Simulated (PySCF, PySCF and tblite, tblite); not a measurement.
# C6H6OS: a path driven as rotation about a bond, and NMR exchange

Aim: the barrier and rate of rotation about a bond in C6H6OS (`C=Cc1ccoc1S`), and what it does to NMR lines.

Computed with tblite 0.8.0 (tight binding) and PySCF 2.14.0 (DFT, with response routines of our own); each step states its level. Atoms count from 0 throughout.

## Step 1: The molecule as given

14 atoms, charge 0, multiplicity 1; geometry from: force field or distance geometry start.

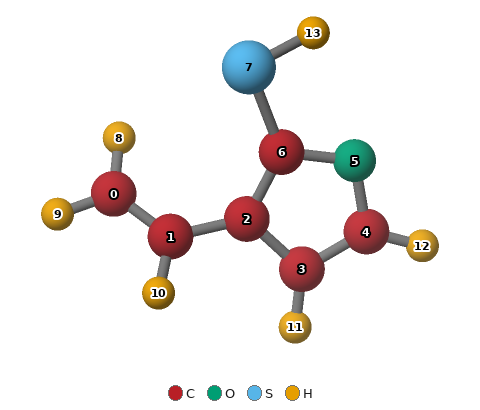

The starting geometry (carbon red, oxygen teal, sulfur blue, hydrogen amber), atoms numbered.

## Step 2: GFN2-xTB relaxation, start minimum

Job settings and geometry (Å):

```
{"job": {"xc": "GFN2-xTB", "basis": "xTB", "kind": "relax"}, "charge": 0, "multiplicity": 1}
C     -2.363500    -0.562700    -0.090200
C     -1.168500    -0.990900     0.279500
C      0.100000    -0.347100     0.086100
C      1.320700    -1.023100    -0.123300
C      2.283100    -0.066500    -0.260100
O      1.730000     1.167700    -0.161200
C      0.393500     1.014900     0.064000
S     -0.598200     2.426300     0.320600
H     -2.514900     0.373200    -0.614700
H     -3.261800    -1.156600     0.113600
H     -1.124700    -1.973300     0.769300
H      1.480200    -2.101800    -0.151800
H      3.345100    -0.087800    -0.435700
H      0.378100     3.327200     0.181700
```

On the command line:

```sh
$ OMP_NUM_THREADS=1 python ens_run.py task.json out
```

The driver reads the study from task.json and runs its stages one after another.

Log:

```text
step      E/eV     max force
  0    -630.45601    1.352
  1    -630.50150    0.572
  2    -630.51099    0.253
  3    -630.51735    0.173
  4    -630.52123    0.183
  5    -630.52433    0.159
  6    -630.52645    0.181
  7    -630.52924    0.205
  8    -630.53225    0.158
  9    -630.53440    0.111
 10    -630.53565    0.090
 11    -630.53687    0.126
 12    -630.53887    0.159
 13    -630.54165    0.168
 14    -630.54415    0.124
 15    -630.54556    0.097
 16    -630.54653    0.084
 17    -630.54762    0.102
 18    -630.54880    0.118
 19    -630.54987    0.113
 20    -630.55087    0.104
 21    -630.55195    0.095
 22    -630.55316    0.109
 23    -630.55450    0.128
 24    -630.55603    0.111
 25    -630.55802    0.126
 26    -630.56031    0.139
 27    -630.56215    0.114
 28    -630.56317    0.074
 29    -630.56371    0.060
 30    -630.56418    0.061
 31    -630.56464    0.058
 32    -630.56501    0.052
 33    -630.56533    0.049
 34    -630.56571    0.055
 35    -630.56617    0.056
 36    -630.56669    0.067
 37    -630.56727    0.072
 38    -630.56794    0.081
 39    -630.56872    0.087
 40    -630.56962    0.076
 41    -630.57059    0.088
 42    -630.57161    0.097
 43    -630.57284    0.100
 44    -630.57384    0.087
 45    -630.57449    0.063
 46    -630.57487    0.053
 47    -630.57517    0.043
 48    -630.57554    0.053
 49    -630.57583    0.046
 50    -630.57615    0.044
 51    -630.57651    0.056
 52    -630.57702    0.070
 53    -630.57761    0.063
 54    -630.57815    0.048
 55    -630.57856    0.052
 56    -630.57893    0.059
 57    -630.57926    0.070
 58    -630.57961    0.086
 59    -630.57999    0.063
 60    -630.58067    0.058
 61    -630.58104    0.068
 62    -630.58162    0.056
 63    -630.58189    0.046
 64    -630.58208    0.033
 65    -630.58226    0.036
 66    -630.58246    0.040
 67    -630.58267    0.040
 68    -630.58285    0.040
 69    -630.58300    0.042
 70    -630.58313    0.028
 71    -630.58323    0.026
 72    -630.58330    0.028
 73    -630.58335    0.022
 74    -630.58338    0.014
 75    -630.58341    0.010
 76    -630.58342    0.010
 77    -630.58344    0.009
 78    -630.58345    0.008
 79    -630.58345    0.005
 80    -630.58346    0.004
 81    -630.58346    0.005
 82    -630.58346    0.004
 83    -630.58347    0.004
 84    -630.58347    0.004
 85    -630.58347    0.004
 86    -630.58347    0.004
 87    -630.58348    0.003
 88    -630.58348    0.004
 89    -630.58348    0.003
```

Relaxing gained 0.127 eV and moved the atoms by 0.33 Å on average (rms).

## Step 3: Relaxed scan, rotation

Job settings and geometry (Å):

```
{"job": {"xc": "GFN2-xTB", "basis": "xTB", "coordinate": [["t", [5, 6, 7, 13], 0.5], ["t", [2, 6, 7, 13], 0.5]], "kind": "drive"}, "charge": 0, "multiplicity": 1}
C     -2.377332    -0.491005     0.134422
C     -1.182822    -1.068715     0.085973
C      0.085948    -0.383936     0.003575
C      1.366198    -1.016828    -0.051113
C      2.293316    -0.032568    -0.123546
O      1.696575     1.181097    -0.118816
C      0.369244     0.962938    -0.042319
S     -0.651967     2.380875    -0.019208
H     -2.500173     0.578051     0.116110
H     -3.279058    -1.075194     0.194355
H     -1.101613    -2.147930     0.106529
H      1.545205    -2.072295    -0.036758
H      3.362724    -0.044366    -0.182082
H      0.373078     3.229403    -0.089288
```

Log:

```text
point  coordinate     E/eV
  0    104.600     -630.57250
  1    119.600     -630.54465
  2    134.500     -630.51092
  3    149.600     -630.48169
  4    164.600     -630.45921
  5    179.800     -630.45192
  6    194.900     -630.45695
  7    209.900     -630.47092
  8    224.900     -630.48912
  9    239.900     -630.50614
 10    254.700     -630.50859
 11    269.700     -630.49789
```

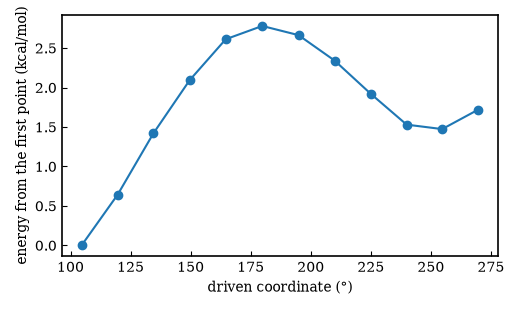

Energy along the scan.

## Step 4: Nudged elastic band, leg 1

Changed since step 3:

```diff
@@ -1,2 +1,2 @@
-{"job": {"xc": "GFN2-xTB", "basis": "xTB", "coordinate": [["t", [5, 6, 7, 13], 0.5], ["t", [2, 6, 7, 13], 0.5]], "kind": "drive"}, "charge": 0, "multiplicity": 1}
+{"job": {"xc": "GFN2-xTB", "basis": "xTB", "kind": "neb"}, "charge": 0, "multiplicity": 1}
 C     -2.377332    -0.491005     0.134422
```

Log:

```text
image   E - E0 / eV
  0       0.0000
  1       0.0518
  2       0.1113
  3       0.1320
  4       0.1111
  5       0.0832
  6       0.0711
```

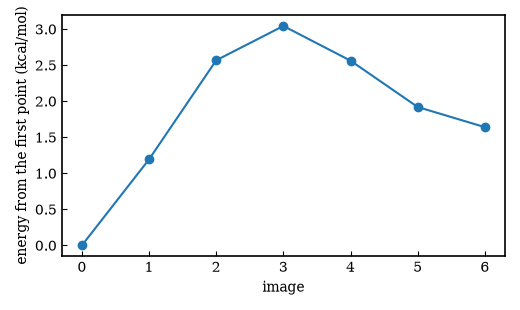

Energy along the band.

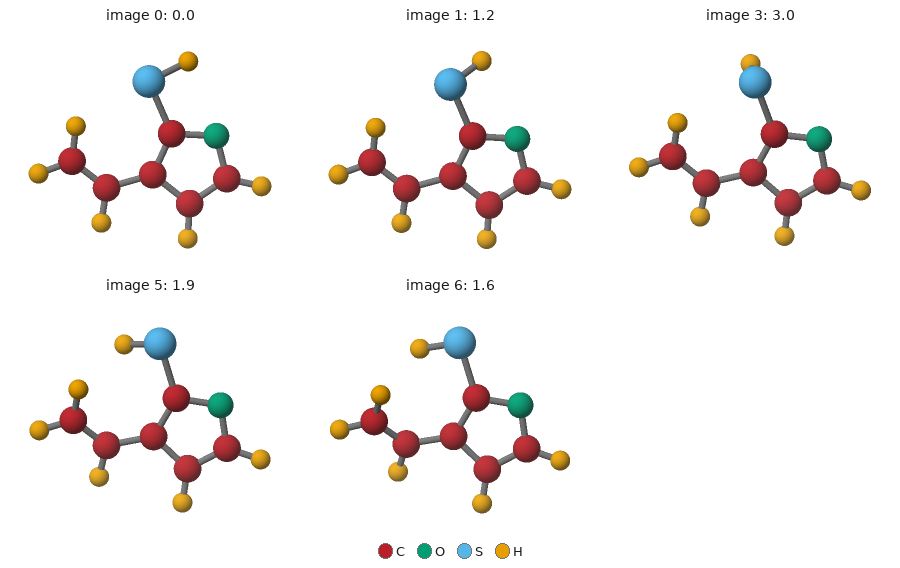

Images along the band, with energies in kcal/mol.

## Step 5: Saddle search, leg 1

Job settings and geometry (Å):

```
{"job": {"xc": "GFN2-xTB", "basis": "xTB", "kind": "saddle"}, "charge": 0, "multiplicity": 1}
C     -2.322107    -0.359362     0.137274
C     -1.147355    -0.964660     0.013631
C      0.154201    -0.333049     0.046825
C      1.391236    -1.029807    -0.089963
C      2.377032    -0.100361    -0.007599
O      1.859025     1.124646     0.162580
C      0.517048     0.987757     0.188918
S     -0.408987     2.462259     0.440886
H     -2.408643     0.703030     0.280513
H     -3.241961    -0.917945     0.106989
H     -1.104712    -2.036872    -0.130340
H      1.505944    -2.083145    -0.242747
H      3.445148    -0.178011    -0.053959
H     -0.615869     2.725520    -0.853009
```

Log:

```text
step      E/eV     max force
  0    -630.45150   0.0400
  1    -630.45225   0.0370
  2    -630.45229   0.0055
  3    -630.45229   0.0022
lowest wavenumbers (cm-1): -184.0 59.8 175.8 190.8 242.2 282.3
```

Point group C1; 1 imaginary mode, 184i cm⁻¹, carried by H13. Steps downhill from it reached both ends.

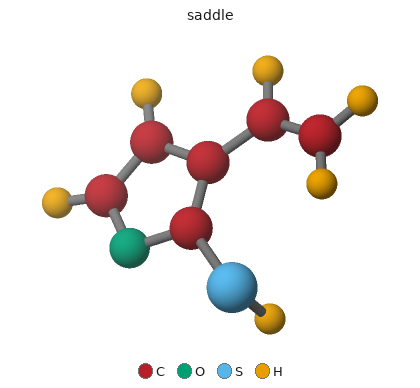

The saddle point.

## Step 6: Shieldings, start: PBE0/pcSseg-1

Job settings and geometry (Å):

```
{"job": {"kind": "nmr", "xc": "PBE0", "basis": "pcSseg-1", "pop": false}, "charge": 0, "multiplicity": 1}
C     -2.377332    -0.491005     0.134422
C     -1.182822    -1.068715     0.085973
C      0.085948    -0.383936     0.003575
C      1.366198    -1.016828    -0.051113
C      2.293316    -0.032568    -0.123546
O      1.696575     1.181097    -0.118816
C      0.369244     0.962938    -0.042319
S     -0.651967     2.380875    -0.019208
H     -2.500173     0.578051     0.116110
H     -3.279058    -1.075194     0.194355
H     -1.101613    -2.147930     0.106529
H      1.545205    -2.072295    -0.036758
H      3.362724    -0.044366    -0.182082
H      0.373078     3.229403    -0.089288
```

Log:

```text
coarse grid: 12952 points
cycle   1  E = -704.9405219948  dE =  1.569e+00  |g| = 5.026e-01  |ddm| = 3.825e+00
cycle   2  E = -704.9017240497  dE =  3.880e-02  |g| = 6.634e-01  |ddm| = 9.745e-01
cycle   3  E = -704.9998060709  dE = -9.808e-02  |g| = 9.531e-02  |ddm| = 5.954e-01
cycle   4  E = -705.0016670539  dE = -1.861e-03  |g| = 4.844e-02  |ddm| = 1.494e-01
cycle   5  E = -705.0021876159  dE = -5.206e-04  |g| = 1.427e-02  |ddm| = 5.588e-02
cycle   6  E = -705.0022252303  dE = -3.761e-05  |g| = 3.908e-03  |ddm| = 1.397e-02
cycle   7  E = -705.0022280658  dE = -2.836e-06  |g| = 1.844e-03  |ddm| = 5.733e-03
final grid: 122440 points
cycle   8  E = -705.0621811396  dE = -1.603e-05  |g| = 1.335e-02  |ddm| = 4.086e-02
cycle   9  E = -705.0621141953  dE =  6.694e-05  |g| = 2.244e-02  |ddm| = 2.932e-02
cycle  10  E = -705.0622162980  dE = -1.021e-04  |g| = 2.844e-03  |ddm| = 1.974e-02
cycle  11  E = -705.0622182171  dE = -1.919e-06  |g| = 3.191e-04  |ddm| = 2.951e-03
cycle  12  E = -705.0622182353  dE = -1.825e-08  |g| = 1.456e-04  |ddm| = 3.880e-04
cycle  13  E = -705.0622182406  dE = -5.315e-09  |g| = 3.864e-05  |ddm| = 1.948e-04
cycle  14  E = -705.0622182410  dE = -3.697e-10  |g| = 1.235e-05  |ddm| = 5.057e-05
converged SCF energy = -705.0622182410

GIAO shielding tensors (ppm)
atom      isotropic    diamagn.    paramagn.     s11        s22        s33       span
  0 C       66.173     256.375    -190.201    -39.719     70.127    168.111    207.830
  1 C       52.456     250.383    -197.927    -63.115     62.071    158.413    221.528
  2 C       63.142     256.883    -193.740     -7.024     47.167    149.284    156.308
  3 C       65.733     251.009    -185.277    -18.517     69.003    146.713    165.230
  4 C       41.305     253.133    -211.828    -31.600     48.985    106.531    138.131
  5 O       30.925     400.744    -369.819    -53.002    -38.538    184.316    237.317
  6 C       39.925     262.097    -222.172    -20.460     47.379     92.856    113.316
  7 S      528.912    1055.941    -527.029    295.297    501.871    789.569    494.271
  8 H       26.091      32.516      -6.426     22.552     24.712     31.008      8.456
  9 H       26.033      28.389      -2.356     24.456     24.671     28.971      4.515
 10 H       24.886      30.719      -5.833     21.516     24.926     28.216      6.700
 11 H       25.168      32.349      -7.180     23.178     25.989     26.339      3.161
 12 H       24.419      30.248      -5.829     21.630     25.010     26.617      4.988
 13 H       27.130      28.983      -1.852     19.851     26.240     35.299     15.448
```

Wall time 48 s (1 thread of Intel Xeon at 2.70GHz, shared host); peak memory 0.79 GiB.

In short: HOMO -5.91 eV, LUMO -0.62 eV; dipole 1.07 D.

## Step 7: Shieldings, saddle of leg 1: PBE0/pcSseg-1

Job settings and geometry (Å):

```
{"job": {"kind": "nmr", "xc": "PBE0", "basis": "pcSseg-1", "pop": false}, "charge": 0, "multiplicity": 1}
C     -2.320975    -0.363235     0.156745
C     -1.149894    -0.966709    -0.004620
C      0.152478    -0.336951     0.036751
C      1.392486    -1.031602    -0.086162
C      2.374772    -0.098577    -0.001395
O      1.852272     1.125730     0.159036
C      0.510377     0.985536     0.175968
S     -0.421135     2.457992     0.420256
H     -2.403117     0.692366     0.345984
H     -3.242387    -0.917725     0.111610
H     -1.112424    -2.034028    -0.183243
H      1.513269    -2.087689    -0.215298
H      3.443407    -0.172556    -0.042018
H     -0.589129     2.747447    -0.873614
```

Log:

```text
coarse grid: 12952 points
cycle   1  E = -704.9449387235  dE =  1.553e+00  |g| = 4.870e-01  |ddm| = 3.819e+00
cycle   2  E = -704.9186084756  dE =  2.633e-02  |g| = 6.222e-01  |ddm| = 9.287e-01
cycle   3  E = -705.0001696209  dE = -8.156e-02  |g| = 8.822e-02  |ddm| = 4.979e-01
cycle   4  E = -705.0017094391  dE = -1.540e-03  |g| = 4.421e-02  |ddm| = 1.451e-01
cycle   5  E = -705.0021630686  dE = -4.536e-04  |g| = 1.358e-02  |ddm| = 5.886e-02
cycle   6  E = -705.0022006242  dE = -3.756e-05  |g| = 3.694e-03  |ddm| = 1.363e-02
cycle   7  E = -705.0022034144  dE = -2.790e-06  |g| = 1.287e-03  |ddm| = 4.515e-03
final grid: 122440 points
cycle   8  E = -705.0625972567  dE = -1.734e-05  |g| = 1.332e-02  |ddm| = 3.868e-02
cycle   9  E = -705.0625319959  dE =  6.526e-05  |g| = 2.249e-02  |ddm| = 2.941e-02
cycle  10  E = -705.0626314532  dE = -9.946e-05  |g| = 2.917e-03  |ddm| = 1.979e-02
cycle  11  E = -705.0626334258  dE = -1.973e-06  |g| = 3.706e-04  |ddm| = 3.069e-03
cycle  12  E = -705.0626334509  dE = -2.516e-08  |g| = 1.562e-04  |ddm| = 4.647e-04
cycle  13  E = -705.0626334572  dE = -6.246e-09  |g| = 3.596e-05  |ddm| = 1.984e-04
cycle  14  E = -705.0626334574  dE = -2.794e-10  |g| = 1.438e-05  |ddm| = 4.565e-05
converged SCF energy = -705.0626334574

GIAO shielding tensors (ppm)
atom      isotropic    diamagn.    paramagn.     s11        s22        s33       span
  0 C       61.740     255.517    -193.777    -49.997     61.785    173.433    223.430
  1 C       52.528     250.792    -198.264    -63.320     65.066    155.838    219.158
  2 C       52.490     258.105    -205.614    -27.599     31.078    153.993    181.592
  3 C       65.791     251.332    -185.541    -16.135     66.350    147.158    163.293
  4 C       37.332     253.062    -215.731    -39.988     41.423    110.560    150.548
  5 O        3.714     400.117    -396.403   -108.892    -79.900    199.933    308.825
  6 C       47.927     259.179    -211.252    -11.177     72.077     82.882     94.059
  7 S      589.541    1055.695    -466.154    474.578    488.558    805.487    330.909
  8 H       24.143      32.011      -7.868     20.016     23.501     28.913      8.897
  9 H       25.932      28.496      -2.564     23.961     25.025     28.810      4.849
 10 H       24.902      30.940      -6.038     21.509     24.780     28.417      6.908
 11 H       25.204      32.406      -7.202     23.192     25.824     26.594      3.402
 12 H       24.237      29.917      -5.679     21.398     25.120     26.194      4.797
 13 H       28.239      29.408      -1.170     20.903     25.473     38.339     17.436
```

Wall time 40 s (1 thread of Intel Xeon at 2.70GHz, shared host); peak memory 0.81 GiB.

This run: HOMO -6.52 eV, LUMO -0.99 eV; dipole 1.67 D.

## Step 8: Shieldings, end: PBE0/pcSseg-1

Job settings and geometry (Å):

```
{"job": {"kind": "nmr", "xc": "PBE0", "basis": "pcSseg-1", "pop": false}, "charge": 0, "multiplicity": 1}
C     -2.253733    -0.265456     0.225627
C     -1.128258    -0.814246    -0.216856
C      0.204007    -0.267472    -0.070681
C      1.408863    -1.032293    -0.018138
C      2.427000    -0.151484     0.138107
O      1.959683     1.113360     0.165048
C      0.623733     1.040058     0.040462
S     -0.221968     2.569114    -0.033370
H     -2.270524     0.656069     0.782193
H     -3.204187    -0.748212     0.077333
H     -1.160039    -1.776434    -0.712666
H      1.477913    -2.099287    -0.073273
H      3.485519    -0.279548     0.240342
H     -1.315174     2.054730    -0.596255
```

Log:

```text
coarse grid: 12952 points
cycle   1  E = -704.9430022508  dE =  1.567e+00  |g| = 4.926e-01  |ddm| = 3.776e+00
cycle   2  E = -704.9126982095  dE =  3.030e-02  |g| = 6.392e-01  |ddm| = 9.057e-01
cycle   3  E = -704.9985337219  dE = -8.584e-02  |g| = 9.103e-02  |ddm| = 5.110e-01
cycle   4  E = -705.0002564490  dE = -1.723e-03  |g| = 4.152e-02  |ddm| = 1.408e-01
cycle   5  E = -705.0006461645  dE = -3.897e-04  |g| = 1.359e-02  |ddm| = 5.012e-02
cycle   6  E = -705.0006821179  dE = -3.595e-05  |g| = 3.553e-03  |ddm| = 1.300e-02
cycle   7  E = -705.0006844997  dE = -2.382e-06  |g| = 1.464e-03  |ddm| = 4.418e-03
final grid: 122440 points
cycle   8  E = -705.0610602325  dE = -1.637e-05  |g| = 1.383e-02  |ddm| = 4.147e-02
cycle   9  E = -705.0609878314  dE =  7.240e-05  |g| = 2.331e-02  |ddm| = 3.134e-02
cycle  10  E = -705.0610980529  dE = -1.102e-04  |g| = 2.998e-03  |ddm| = 2.114e-02
cycle  11  E = -705.0611001738  dE = -2.121e-06  |g| = 3.546e-04  |ddm| = 2.947e-03
cycle  12  E = -705.0611001965  dE = -2.268e-08  |g| = 1.584e-04  |ddm| = 4.073e-04
cycle  13  E = -705.0611002028  dE = -6.282e-09  |g| = 3.622e-05  |ddm| = 2.025e-04
cycle  14  E = -705.0611002031  dE = -3.122e-10  |g| = 1.407e-05  |ddm| = 5.274e-05
converged SCF energy = -705.0611002031

GIAO shielding tensors (ppm)
atom      isotropic    diamagn.    paramagn.     s11        s22        s33       span
  0 C       65.741     256.534    -190.793    -43.487     70.053    170.658    214.145
  1 C       48.263     252.202    -203.939    -69.350     56.485    157.654    227.005
  2 C       61.821     258.376    -196.555     -7.433     46.597    146.300    153.733
  3 C       67.169     250.597    -183.428    -18.301     68.473    151.333    169.633
  4 C       40.992     253.260    -212.269    -33.911     47.680    109.206    143.117
  5 O       31.627     399.186    -367.559    -75.866    -54.092    224.838    300.704
  6 C       39.167     259.693    -220.526    -20.611     48.819     89.292    109.903
  7 S      542.426    1055.450    -513.024    279.856    520.174    827.248    547.392
  8 H       25.934      32.913      -6.978     22.570     24.735     30.498      7.928
  9 H       26.021      29.062      -3.041     23.492     25.491     29.080      5.588
 10 H       24.747      30.990      -6.243     21.666     24.639     27.938      6.272
 11 H       25.198      32.257      -7.060     23.243     25.778     26.572      3.328
 12 H       24.327      29.958      -5.631     21.486     25.042     26.452      4.966
 13 H       27.451      30.350      -2.899     20.599     27.597     34.156     13.557
```

Wall time 40 s (1 thread of Intel Xeon at 2.70GHz, shared host); peak memory 0.81 GiB.

In short: HOMO -5.99 eV, LUMO -0.70 eV; dipole 1.61 D.

## Step 9: Kinetics and line shapes

Job settings and geometry (Å):

```
{"job": {"smiles": "C=Cc1ccoc1S", "charge": 0, "mult": 1, "motion": "rotation", "what": "aryl ether", "atoms": [6, 7], "drives": [{"terms": [["t", [5, 6, 7, 13], 0.5], ["t", [2, 6, 7, 13], 0.5]], "by": 180, "n": 12}], "study": "path", "level": {"kind": "nmr", "xc": "PBE0", "basis": "pcSseg-1"}, "fields": [250, 400, 500], "first": 5, "seed": 87, "kind": "path"}, "charge": 0, "multiplicity": 1}
C     -2.377332    -0.491005     0.134422
C     -1.182822    -1.068715     0.085973
C      0.085948    -0.383936     0.003575
C      1.366198    -1.016828    -0.051113
C      2.293316    -0.032568    -0.123546
O      1.696575     1.181097    -0.118816
C      0.369244     0.962938    -0.042319
S     -0.651967     2.380875    -0.019208
H     -2.500173     0.578051     0.116110
H     -3.279058    -1.075194     0.194355
H     -1.101613    -2.147930     0.106529
H      1.545205    -2.072295    -0.036758
H      3.362724    -0.044366    -0.182082
H      0.373078     3.229403    -0.089288
```

Log:

```text
stationary points (kcal/mol above the start)
  n  kind          group   xTB      DFT    lowest mode
  0  minimum      Cs       0.00     0.00      70.6
  1  saddle       C1       3.02    -0.28    -184.0
  2  minimum      C1       1.64     0.57      92.5

GFN2-xTB energies: T/K, barrier G, reaction G (kcal/mol), k forward, k back (1/s)
 150.00     2.64     1.71   8.97e+08   1.41e+11
 200.00     2.68     1.71   9.76e+09   3.65e+11
 250.00     2.75     1.71   4.13e+10   6.51e+11
 298.15     2.83     1.71   1.05e+11   9.49e+11
 350.00     2.93     1.71   2.16e+11   1.27e+12
 400.00     3.04     1.71   3.63e+11   1.57e+12
 500.00     3.30     1.71   7.52e+11    2.1e+12

PBE0/pcSseg-1 + D3(BJ) energies: T/K, barrier G, reaction G (kcal/mol), k forward, k back (1/s)
 150.00    -0.67     0.65   5.83e+13   2.58e+14
 200.00    -0.62     0.65   3.97e+13   1.02e+14
 250.00    -0.56     0.65   3.19e+13    5.9e+13
 298.15    -0.48     0.65   2.78e+13   4.15e+13
 350.00    -0.37     0.65    2.5e+13   3.18e+13
 400.00    -0.26     0.65   2.32e+13   2.62e+13
 500.00    -0.00     0.64   2.09e+13      2e+13
```

Barriers by level (kcal/mol; entropies in cal/(mol K)). Zero-point and thermal terms come from xTB in every row. ΔG‡ leaves symmetry out; the rate counts equivalent paths (a factor of 2); effective ΔG‡, where given, is the barrier that would give that rate by Eyring's equation alone:

| level | ΔE‡ | with zero-point | ΔH‡ | ΔS‡ | ΔG‡ (298 K) | ΔE of reaction | k at 298 K (1/s) | effective ΔG‡ |
| --- | --- | --- | --- | --- | --- | --- | --- | --- |
| GFN2-xTB | 3.03 | 2.61 | 2.30 | -1.8 | 2.83 | 1.64 | 1e+11 | 2.42 |
| PBE0/pcSseg-1 + D3(BJ) | -0.28 | -0.69 | -1.00 | -1.8 | -0.48 | 0.58 | – | – |

Where the barrier is not positive, the rates in the log have no meaning.

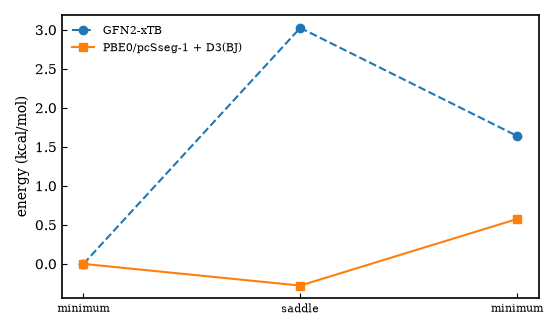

The xTB stationary points, at both levels.

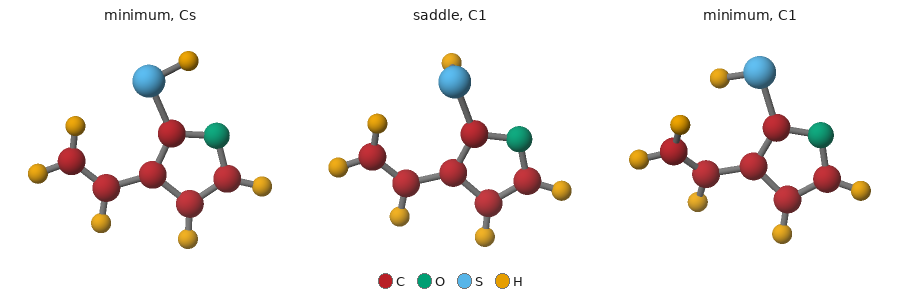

The stationary points in order.

## Step 10: Summary of results

| quantity | value |
| --- | --- |
| barrier (GFN2-xTB) | ΔE‡ 3.0 kcal/mol |
| xTB's saddle at PBE0/pcSseg-1 + D3(BJ) | -0.3 kcal/mol from the start, -0.7 with zero-point energy |

**Reading.** On the xTB geometries PBE0/pcSseg-1 + D3(BJ) finds no proper saddle: the saddle lies below the start, so these points are not stationary on its surface, or the level is too crude. No rate or coalescence follows from it.
